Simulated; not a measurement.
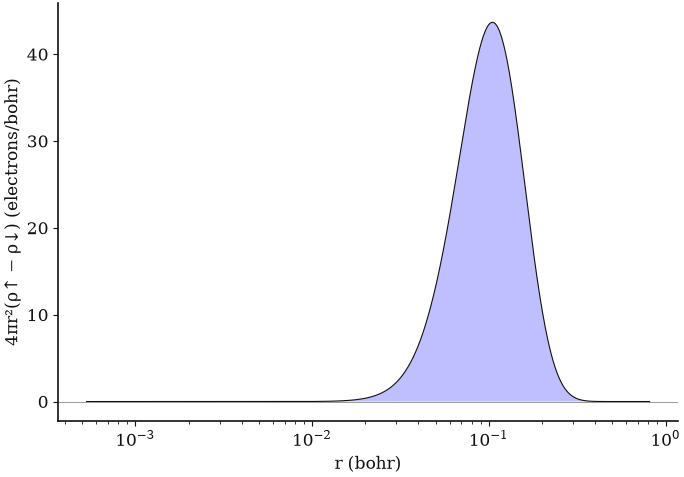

System: Am⁷²⁺ (Z = 95, 23 electrons), configuration [Ar] 3d5 (high spin). All numbers are computed, not measured: scalar-relativistic Kohn-Sham, PBE, spin-polarised, spherical densities, finite nucleus (the in-house radial solver).

The plot shows the radial spin density.

### What does the plot show?

The curve integrates to 5 unpaired electrons, held by 3d (+5). Its largest value, 43.7 electrons/bohr, lies near r = 0.10 bohr. Regions of the opposite sign are negligible.

Timing: the run behind this took 0.11 s on one thread (processor not recorded).
